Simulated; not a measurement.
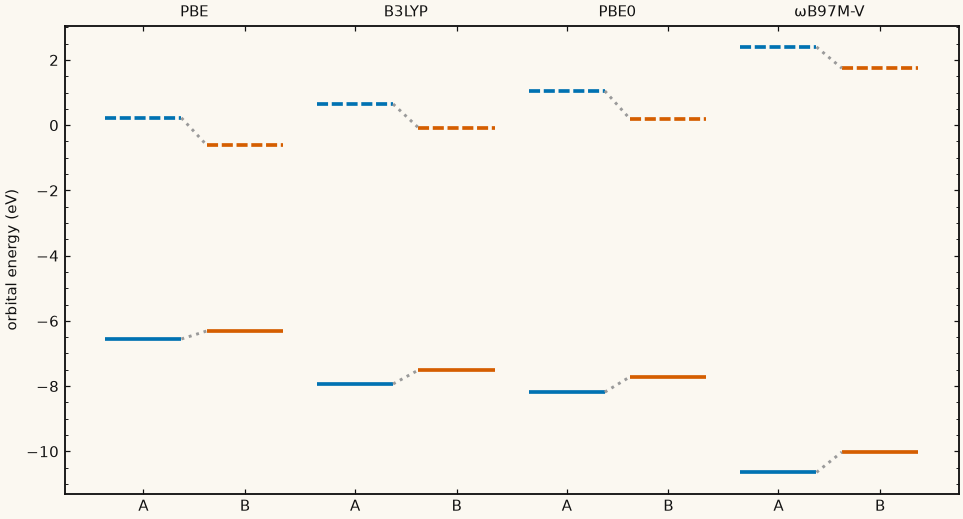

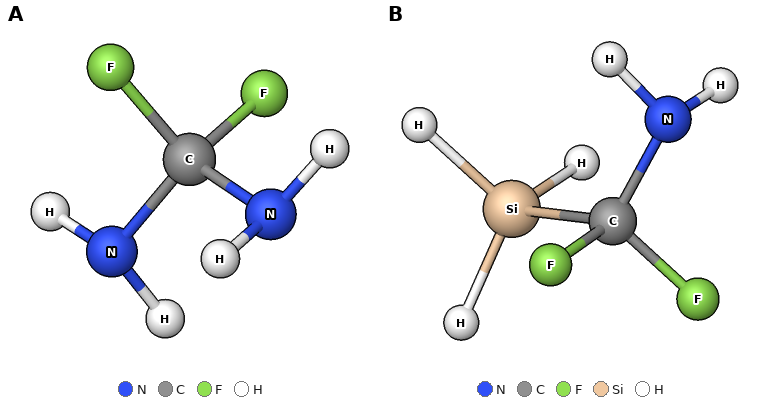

One change: A, CH₄F₂N₂ (SMILES NC(N)(F)F), becomes B, CH₅F₂NSi (SMILES NC(F)(F)[SiH3]). NH₂ on C is replaced by SiH₃. HOMO (solid) and LUMO (dashed) computed in def2-TZVPP at PBE0-D4/def2-TZVP geometries, both minima by their frequencies, gas phase. Empty levels above zero depend strongly on the basis.

What does the change do to HOMO and LUMO?

PBE: the HOMO rises by 0.25 eV, the LUMO falls by 0.84 eV, and the separation goes from 6.78 to 5.70 eV. B3LYP: the HOMO rises by 0.43 eV, the LUMO falls by 0.73 eV, and the separation goes from 8.58 to 7.43 eV. PBE0: the HOMO rises by 0.47 eV, the LUMO falls by 0.87 eV, and the separation goes from 9.23 to 7.90 eV. ωB97M-V: the HOMO rises by 0.62 eV, the LUMO falls by 0.65 eV, and the separation goes from 13.04 to 11.77 eV.

Do the functionals agree on the effect?

They agree on the direction for both levels; the HOMO shift lies between 0.25 and 0.62 eV and the LUMO shift between −0.87 and −0.65 eV, while the separations themselves differ by up to 6.3 eV between functionals.
